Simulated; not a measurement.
```xyz
4
charge 0, multiplicity 2
B     1.2717   -0.3710    0.4558
C     0.0068   -0.0123   -0.0068
F    -0.6639    1.1708    0.0108
H    -0.6211   -0.7864   -0.4599
```

Geometry: atoms displaced at random (about 0.015 Å) from a stationary point of GFN2-xTB.

Describe the molecule in this file.

Formula CHBF. SMILES: `[B]=CF`. Among its groups: C–F bond. It is an open-shell species. All atoms lie on one plane. Coordination: 1 C trigonal planar.

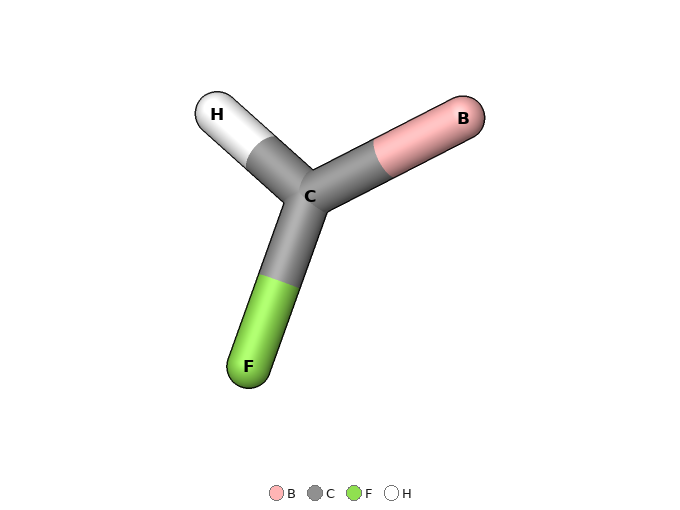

Source: calculation with the program.

Cost: the PBE0-D4/def2-TZVPP run behind this (4 atoms in its input) took 2.4 s on 4 threads (processor not recorded). The program was a development build.
